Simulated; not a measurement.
Nudged elastic band, with input and output: Ti4ClO8 (part 2 of 3)

Ti4ClO8 (slab, 26 atoms in the cell); DFT PBEsol, scalar-relativistic, plane waves, PAW, PAW set soft_1, no spin polarisation; cutoff 420 eV, 2×2×1 k-mesh, Gaussian smearing of 0.02 eV. The structure derives from an entry of the Crystallography Open Database. The run did not end well. The input holds or restrains some coordinates. It belongs to a series of runs on one base structure; here: band between the two ends.

### The program's output, continued
```
NEB image 5
preconditioner: auto → LDOS  [insulator: Δε(μ)=0.034 eV  Ē_g=8.755 eV  σ=0.020 eV  W_gap=0.78  n_scr=126 (ndim 8)  ℏωp=17.6 eV  f_vac=0.470  D(μ)=15.79/eV (n_scr^D=94)  ε∞_Penn≈5.1  β→1.0]
NEB image 6
preconditioner: auto → LDOS  [insulator: Δε(μ)=0.020 eV  Ē_g=8.821 eV  σ=0.020 eV  W_gap=0.52  n_scr=126 (ndim 8)  ℏωp=17.6 eV  f_vac=0.468  D(μ)=28.65/eV (n_scr^D=238)  ε∞_Penn≈5.0  β→1.0]
NEB image 7
preconditioner: auto → LDOS  [metal: Δε(μ)=0.016 eV  Ē_g=8.982 eV  σ=0.020 eV  W_gap=0.41  n_scr=126 (ndim 8)  ℏωp=17.6 eV  f_vac=0.468  D(μ)=47.59/eV (n_scr^D=538)  β→1.0]
NEB iter   2: max|band force component| = 2.905e0 eV/Å  barrier→ = 2.8914 eV  barrier← = 1.7908 eV  Δτ_max = 0.2000 Å  (178 SCF iters)
[... from here on the SCF iterations and repeated set-up lines of each step are left out, up to the last step ...]
NEB image 1
NEB image 2
NEB image 3
NEB image 4
NEB image 5
NEB image 6
NEB image 7
NEB iter   3: max|band force component| = 4.015e0 eV/Å  barrier→ = 2.3144 eV  barrier← = 1.2138 eV  Δτ_max = 0.1032 Å  (195 SCF iters)
NEB image 1
NEB image 2
NEB image 3
NEB image 4
NEB image 5
NEB image 6
NEB image 7
NEB iter   4: max|band force component| = 1.521e0 eV/Å  barrier→ = 2.0336 eV  barrier← = 0.9330 eV  Δτ_max = 0.2000 Å  (162 SCF iters)
NEB image 1
NEB image 2
NEB image 3
NEB image 4
NEB image 5
NEB image 6
NEB image 7
NEB iter   5: max|band force component| = 2.128e0 eV/Å  barrier→ = 1.9830 eV  barrier← = 0.8824 eV  Δτ_max = 0.1026 Å  (164 SCF iters)
NEB image 1
NEB image 2
NEB image 3
NEB image 4
NEB image 5
NEB image 6
NEB image 7
NEB iter   6: max|band force component| = 1.754e0 eV/Å  barrier→ = 1.9310 eV  barrier← = 0.8303 eV  Δτ_max = 0.1004 Å  (156 SCF iters)
NEB image 1
NEB image 2
NEB image 3
NEB image 4
NEB image 5
NEB image 6
NEB image 7
NEB iter   7: max|band force component| = 1.644e0 eV/Å  barrier→ = 1.8996 eV  barrier← = 0.7990 eV  Δτ_max = 0.1018 Å  (160 SCF iters)
NEB image 1
NEB image 2
NEB image 3
NEB image 4
NEB image 5
NEB image 6
NEB image 7
NEB iter   8: max|band force component| = 6.835e-1 eV/Å  barrier→ = 1.8716 eV  barrier← = 0.7710 eV  Δτ_max = 0.2000 Å  (158 SCF iters)
NEB image 1
NEB image 2
NEB image 3
NEB image 4
NEB image 5
NEB image 6
NEB image 7
NEB iter   9: max|band force component| = 7.804e-1 eV/Å  barrier→ = 1.8068 eV  barrier← = 0.7062 eV  Δτ_max = 0.1018 Å  (163 SCF iters)
NEB image 1
NEB image 2
NEB image 3
NEB image 4
NEB image 5
NEB image 6
NEB image 7
NEB iter  10: max|band force component| = 9.873e-1 eV/Å  barrier→ = 1.7930 eV  barrier← = 0.6924 eV  Δτ_max = 0.0507 Å  (147 SCF iters)
NEB image 1
NEB image 2
NEB image 3
NEB image 4
NEB image 5
NEB image 6
NEB image 7
NEB iter  11: max|band force component| = 1.257e0 eV/Å  barrier→ = 1.7668 eV  barrier← = 0.6661 eV  Δτ_max = 0.0505 Å  (122 SCF iters)
NEB image 1
NEB image 2
NEB image 3
NEB image 4
NEB image 5
NEB image 6
NEB image 7
NEB iter  12: max|band force component| = 1.338e0 eV/Å  barrier→ = 1.7628 eV  barrier← = 0.6622 eV  Δτ_max = 0.1035 Å  (137 SCF iters)
NEB image 1
preconditioner: auto → Resta (q_TF=auto, 2.264 Å⁻¹)  ε∞=4.7  [insulator: Δε(μ)=0.174 eV  Ē_g=9.160 eV  σ=0.020 eV  W_gap=1.00  n_scr=126 (ndim 8)  ℏωp=17.6 eV  f_vac=0.476  D(μ)=0.00/eV (n_scr^D=0)  ε∞_Penn≈4.7  vacuum switching on, ρ_ref=6.1e-3 e/Å³]
preconditioner: auto → LDOS  [metal: Δε(μ)=0.013 eV  Ē_g=8.745 eV  σ=0.020 eV  W_gap=0.32  n_scr=126 (ndim 8)  ℏωp=17.6 eV  f_vac=0.477  D(μ)=50.01/eV (n_scr^D=578)  β→1.0]
NEB image 2
preconditioner: auto → LDOS  [metal: Δε(μ)=0.013 eV  Ē_g=8.927 eV  σ=0.020 eV  W_gap=0.36  n_scr=126 (ndim 8)  ℏωp=17.6 eV  f_vac=0.473  D(μ)=41.98/eV (n_scr^D=448)  β→1.0]
NEB image 3
preconditioner: auto → LDOS  [metal: Δε(μ)=0.005 eV  Ē_g=9.302 eV  σ=0.020 eV  W_gap=0.14  n_scr=126 (ndim 8)  ℏωp=17.6 eV  f_vac=0.475  D(μ)=45.06/eV (n_scr^D=486)  β→1.0]
NEB image 4
preconditioner: auto → LDOS  [metal: Δε(μ)=0.014 eV  Ē_g=9.283 eV  σ=0.020 eV  W_gap=0.37  n_scr=126 (ndim 8)  ℏωp=17.6 eV  f_vac=0.475  D(μ)=33.36/eV (n_scr^D=314)  β→1.0]
NEB image 5
preconditioner: auto → LDOS  [metal: Δε(μ)=0.019 eV  Ē_g=9.221 eV  σ=0.020 eV  W_gap=0.49  n_scr=126 (ndim 8)  ℏωp=17.6 eV  f_vac=0.481  D(μ)=30.84/eV (n_scr^D=276)  β→1.0]
NEB image 6
preconditioner: auto → LDOS  [metal: Δε(μ)=0.015 eV  Ē_g=9.133 eV  σ=0.020 eV  W_gap=0.40  n_scr=126 (ndim 8)  ℏωp=17.6 eV  f_vac=0.476  D(μ)=51.80/eV (n_scr^D=612)  β→1.0]
NEB image 7
preconditioner: auto → LDOS  [metal: Δε(μ)=0.011 eV  Ē_g=9.124 eV  σ=0.020 eV  W_gap=0.31  n_scr=126 (ndim 8)  ℏωp=17.6 eV  f_vac=0.471  D(μ)=53.76/eV (n_scr^D=646)  β→1.0]
NEB iter  13: max|band force component| = 9.008e-1 eV/Å  barrier→ = 1.7898 eV  barrier← = 0.6892 eV  Δτ_max = 0.0504 Å  (148 SCF iters)
```

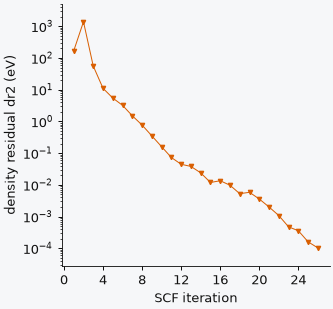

**Figure 1.** Convergence of the self-consistent field: density residual dr2 against the SCF iteration. The residual is still falling at the last step (down to 10⁻⁴), so the run was stopped before it got there.

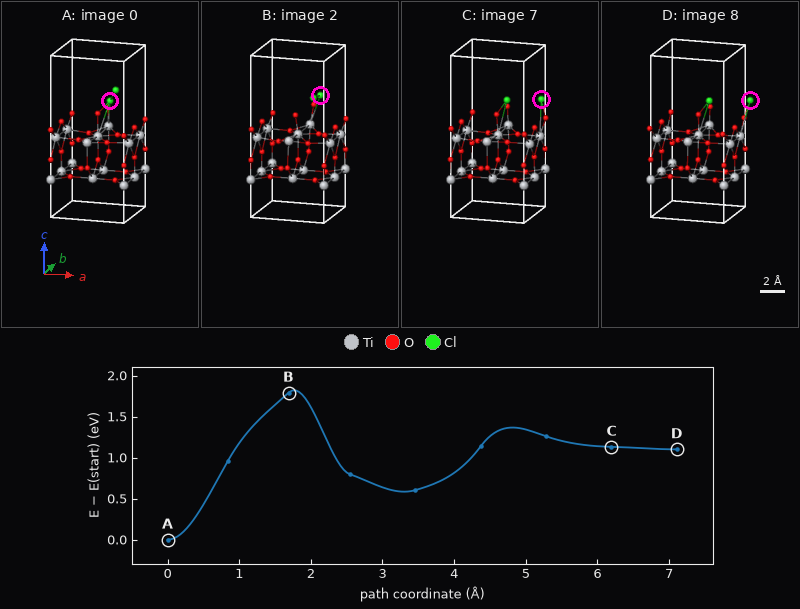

**Figure 2.** Images of the last band (counted from 0; ball-and-stick, simulation cell, with the vacuum cut short, seen slightly off an axis), with the moving atom and its periodic copies ringed, above the energy along the path; the line is a cubic interpolation that uses the forces. The highest image is number 2, 1.790 eV above the start and 0.689 eV above the end; the end lies 1.101 eV above the start. The path is 7.11 Å long, and Cl25 moves most (3.50 Å). The band had not converged after 13 iterations. The end points carry forces over 0.1 eV/Å, so they aren't fully relaxed minima and the barriers are approximate.

```
Step failed. What follows is not a result of the run: it is the report of the last solve that finished, which converged after 16 SCF iterations.
Free energy (F): -30906.011037 eV
[...]
Harris-Foulkes:  -30906.011036 eV  (|F-HF|=1.13e-7)
Internal energy: -30906.000292 eV  (E = F + TS)
E sigma→0 (E₀):  -30906.005664 eV
Entropy (-TS):   -0.010745 eV (-0.413 meV/atom)
Fermi energy:    2.065678 eV
--- Per-component energies (eV) ---
  E_band       = -3214.847632
  E_kinetic    = 5212.262864
  E_local      = -99065.517789  (includes V_loc(G=0)·N_el)
  E_nonlocal   = 1384.415316
  E_hartree    = 47073.254412
  E_xc         = -2257.470834
  E_vxc        = -2831.872101  (∫ρ·V_xc dr)
  E_paw        = -11915.070615  (= ΣΔE_a)
  E_vpaw       = -2060.672422  (= ΣTr[D̂ρ^β])
  E_aug_tail   = 0.011956  (compensation charges beyond the density's cutoff)
  E_ewald      = 28660.277851
  E_core_change = 1.836547  (= ΣΔE_core)
  E_smearing   = -0.010745  (= −TS)
  E_closure    = -0.000000  (closes the sum)
  Σ components = -30906.011037   (vs F -30906.011037, Δ=0.00e0)
--- Forces (eV/Å), atoms counted from 1 ---
  atom   1  Ti    -0.07012373     0.00224310     3.75564147
  atom   2  Ti    -0.00143652     0.16621254     4.33215031
  atom   3  O      0.00286249    -0.00519962    -0.00287746
  atom   4  O      0.91868347     0.14127985    -2.21919193
  atom   5  O      0.05959499     0.00059037    -3.63708311
  atom   6  O     -0.95121000     0.13165251    -2.30450094
  atom   7  Ti    -0.00432591    -0.00168799    -0.00370158
  atom   8  Ti    -0.01805114     0.01213643     0.00419979
  atom   9  O      0.00473462    -0.00745247    -0.00487565
  atom  10  O      0.01745810    -0.01972360    -0.00576181
  atom  11  O      0.01223654     0.03142649    -0.01722903
  atom  12  O      0.03111798    -0.00254558    -0.00017603
  atom  13  Ti    -0.06483866    -0.00681756     3.13393224
  atom  14  Ti    -0.00209703    -0.16750597     4.33458255
  atom  15  O      0.00421327     0.00064762    -0.00420251
  atom  16  O      0.91494842    -0.14423440    -2.21325090
  atom  17  O      0.07426349    -0.00412800    -2.88718388
  atom  18  O     -0.94772040    -0.13522136    -2.29690890
  atom  19  Ti    -0.04978403     0.03510858     0.00150190
  atom  20  Ti     0.00245733     0.00684132    -0.00838638
  atom  21  O      0.02902372    -0.00143736    -0.00486995
  atom  22  O      0.00856402     0.00140212    -0.00049151
  atom  23  O      0.00714318    -0.01394357     0.00289433
  atom  24  O      0.00948230    -0.01128507     0.00831798
  atom  25  Cl     0.01420227    -0.00606436     0.03030317
  atom  26  Cl    -0.00142149    -0.00227855     0.00735460
  max |Σ_I F_I| component: 1.87e-4 eV/Å
--- Band table (eV) ---
  k-point 0: bands = ["-56.5036", "-56.3211", "-56.0297", "-55.9940", "-55.5789", "-55.5274", "-55.0484", "-53.7526", "-33.1495", "-33.0570", "-32.8667", "-32.8651", "-32.6662", "-32.6603", "-32.5906", "-32.5114", "-32.5094", "-32.4166", "-32.3285", "-32.2593", "-32.2198", "-32.0219", "-31.9077", "-31.8998", "-31.8621", "-31.8061", "-31.5211", "-31.4972", "-31.3993", "-30.3496", "-30.2321", "-30.1976", "-19.3076", "-18.4776", "-17.8856", "-17.0688", "-16.8854", "-16.7023", "-16.5624", "-16.3799", "-16.3062", "-16.0128", "-15.7671", "-15.5390", "-15.2021", "-15.1331", "-14.8491", "-13.1197", "-12.3207", "-11.4021", "-5.7941", "-5.7266", "-4.7835", "-4.7424", "-4.5516", "-4.2173", "-4.1956", "-4.0990", "-4.0786", "-4.0589", "-4.0121", "-3.9073", "-3.6831", "-3.5783", "-3.3974", "-3.3759", "-3.1730", "-3.0374", "-2.9430", "-2.7479", "-2.7008", "-2.6539", "-2.4723", "-2.3366", "-2.2969", "-2.2627", "-2.1988", "-2.0906", "-1.9811", "-1.8482", "-1.7787", "-1.6643", "-1.6177", "-1.3621", "-1.2591", "-1.1904", "-1.1637", "-0.8919", "-0.6312", "-0.5779", "-0.4868", "-0.3631", "-0.0002", "0.0179", "0.1367", "0.2484", "0.4526", "0.5341", "0.9837", "1.0068", "1.2604", "1.3872", "1.6890", "2.0794", "2.2115", "2.6879", "2.8404", "2.8569", "2.9272", "2.9341", "2.9924", "3.0505", "3.0970", "3.1524", "3.2417", "3.3866", "3.4797", "3.6413", "3.8783", "3.9785", "3.9900", "4.0668", "4.1028", "4.3560", "4.4509", "4.6712", "4.7357", "4.9612", "5.0662"]
  k-point 1: bands = ["-56.5013", "-56.3235", "-56.0122", "-56.0116", "-55.5688", "-55.5376", "-55.0482", "-53.7529", "-33.0551", "-32.9874", "-32.8676", "-32.8406", "-32.8318", "-32.6977", "-32.5130", "-32.5022", "-32.4195", "-32.4145", "-32.2888", "-32.2877", "-32.2816", "-32.0472", "-31.9838", "-31.9358", "-31.8510", "-31.8180", "-31.5207", "-31.4680", "-31.3983", "-30.3494", "-30.2687", "-30.1994", "-19.2860", "-18.4760", "-17.4210", "-17.4028", "-16.8168", "-16.8161", "-16.6311", "-16.2426", "-16.2401", "-16.0628", "-15.8260", "-15.4632", "-15.4208", "-15.0301", "-14.9505", "-13.1254", "-12.3177", "-11.4055", "-5.6135", "-5.1075", "-5.1014", "-4.7395", "-4.4810", "-4.4099", "-4.3922", "-4.0586", "-3.8740", "-3.7425", "-3.7317", "-3.6340", "-3.5959", "-3.5889", "-3.5011", "-3.4276", "-3.3720", "-3.2808", "-3.1116", "-3.0107", "-2.8542", "-2.5517", "-2.4642", "-2.4050", "-2.3780", "-2.2828", "-2.0414", "-1.8911", "-1.8675", "-1.8655", "-1.8458", "-1.6823", "-1.6448", "-1.3859", "-1.3213", "-1.1840", "-1.1565", "-0.9509", "-0.7110", "-0.6820", "-0.4583", "-0.3834", "-0.2667", "-0.1810", "0.0767", "0.3070", "0.3267", "0.5149", "0.9002", "1.0352", "1.2100", "1.3966", "2.0614", "2.0726", "2.4454", "2.4829", "2.4884", "2.5155", "2.7715", "2.7905", "2.8103", "2.9910", "3.0693", "3.1893", "3.2025", "3.6513", "3.6993", "3.7298", "3.8090", "3.9726", "4.0077", "4.2495", "4.3436", "4.3795", "4.4541", "4.4854", "4.8368", "4.8951", "4.9766"]
  k-point 2: bands = ["-56.5036", "-56.3211", "-56.0297", "-55.9940", "-55.5789", "-55.5274", "-55.0484", "-53.7526", "-33.1558", "-33.0570", "-32.8664", "-32.8469", "-32.6622", "-32.6609", "-32.5839", "-32.5424", "-32.5010", "-32.4170", "-32.3285", "-32.2593", "-32.2200", "-32.0218", "-31.9077", "-31.8998", "-31.8517", "-31.8139", "-31.5237", "-31.4882", "-31.4076", "-30.3496", "-30.2313", "-30.1993", "-19.3059", "-18.4769", "-17.6242", "-17.3311", "-16.9526", "-16.6574", "-16.6089", "-16.3257", "-16.2798", "-16.0188", "-15.6028", "-15.4984", "-15.4895", "-15.1670", "-14.8297", "-13.1205", "-12.3200", "-11.4004", "-5.7236", "-5.0002", "-4.9825", "-4.7420", "-4.7306", "-4.1336", "-4.1326", "-4.0973", "-3.9784", "-3.9131", "-3.8695", "-3.6398", "-3.4362", "-3.3814", "-3.3262", "-3.2724", "-3.2380", "-3.1586", "-3.1396", "-3.0023", "-2.7340", "-2.6810", "-2.6504", "-2.6214", "-2.2767", "-2.2450", "-2.0646", "-1.9760", "-1.8592", "-1.8353", "-1.7511", "-1.7117", "-1.6229", "-1.6144", "-1.3150", "-1.2458", "-1.1980", "-1.1386", "-0.9167", "-0.7862", "-0.7627", "-0.4206", "-0.4162", "-0.0012", "0.0683", "0.1867", "0.3391", "0.6310", "0.7891", "0.9694", "1.1913", "1.3193", "1.9152", "2.1873", "2.2151", "2.5095", "2.7311", "2.7588", "2.8199", "2.9197", "2.9945", "3.1990", "3.2276", "3.2584", "3.3363", "3.5675", "3.5928", "3.7614", "3.9236", "4.0800", "4.1360", "4.1844", "4.1964", "4.2731", "4.4569", "4.6294", "4.7425", "4.7772", "4.9332"]
  k-point 3: bands = ["-56.5013", "-56.3235", "-56.0122", "-56.0116", "-55.5688", "-55.5376", "-55.0482", "-53.7529", "-33.0551", "-32.9922", "-32.8675", "-32.8392", "-32.8293", "-32.6759", "-32.5205", "-32.5177", "-32.4189", "-32.4134", "-32.2891", "-32.2877", "-32.2816", "-32.0473", "-31.9838", "-31.9358", "-31.8437", "-31.8210", "-31.5232", "-31.4613", "-31.4063", "-30.3493", "-30.2672", "-30.2014", "-19.2851", "-18.4751", "-17.1628", "-17.1343", "-17.1251", "-17.1204", "-16.5972", "-16.2336", "-16.2047", "-16.0747", "-15.7890", "-15.3718", "-15.2651", "-15.2344", "-15.1101", "-13.1254", "-12.3176", "-11.4044", "-5.6141", "-4.7394", "-4.4878", "-4.4836", "-4.4567", "-4.2764", "-4.2500", "-4.0456", "-3.8966", "-3.8281", "-3.7713", "-3.7248", "-3.6382", "-3.5166", "-3.4842", "-3.4120", "-3.4001", "-3.0572", "-2.9540", "-2.8441", "-2.6585", "-2.6396", "-2.5858", "-2.5401", "-2.5005", "-2.4491", "-2.3435", "-2.1345", "-2.0740", "-2.0402", "-1.9514", "-1.8090", "-1.7022", "-1.5094", "-1.4995", "-1.4362", "-1.3917", "-0.9583", "-0.7504", "-0.7134", "-0.5981", "-0.3808", "-0.3450", "-0.3134", "-0.0897", "0.1537", "0.3759", "0.7460", "0.8809", "1.0017", "1.1990", "1.2922", "2.0557", "2.0809", "2.2699", "2.3828", "2.7548", "2.8093", "2.9630", "3.0058", "3.0066", "3.0577", "3.2282", "3.2348", "3.2994", "3.3075", "3.6579", "3.8775", "4.0029", "4.0282", "4.1103", "4.1794", "4.3097", "4.3291", "4.5812", "4.6401", "4.7135", "4.8802", "4.9733"]
End of that report.
this run last wrote the band of iteration 13 to [file]
Error: NEB band did not converge after 13 iterations: max|band force component| = 9.01e-1 eV/Å (threshold 5.0e-2); raise `neb.max_iterations` in a new run, which can start from the last band evaluated (`neb.initial_path`, with `crystal.atoms` and `neb.final_atoms` set to its first and last images), add images, or start from endpoints closer to local minima. Where this run's directory can be resumed (`checkpoint.write`), a resume goes on for up to `neb.max_iterations` more; to start a new run from the last band, take its images' positions from the `neb_iteration` event of iteration 13 (`data.images[].positions_ang`), in the event stream of the run that computed that iteration (not this run's, if it was resumed behind it). With `checkpoint.write`, `steps/00-neb/state/checkpoint.json` in the run directory holds the last saved band, under `neb.evaluated.images[].positions_ang` (a band under a hybrid functional on support functions is neither saved nor resumed: `neb.initial_path` says where its path is): check the last entry of `neb.iterations` there, which is earlier than 13 if that iteration was not saved or its write failed. If the band's step has no `state` directory and holds `state.next`, a write was cut short, and the file is under `state.next` instead (behind a loss of power it can be under `state.prev`)
this run wrote the band of iteration 13 to [file] as well, whether or not its events were kept: a new run's `neb.initial_path` can list its `images[].positions_ang`
a run's events are kept only if it was started with --events-out <file>, and are in that file
```

Time and hardware: the PBEsol path search behind this (26 atoms in its input) lasted 31 min of wall time on 2 threads of Arm Neoverse V2, with a peak memory of 2.2 GiB. Launch command: `dft run input.yaml --threads 2 --pin off --max-ram 5120MiB --backend cpu --events-out ev --progress --plain --runs-dir out`. The host was shared with other jobs. The program was a development build.
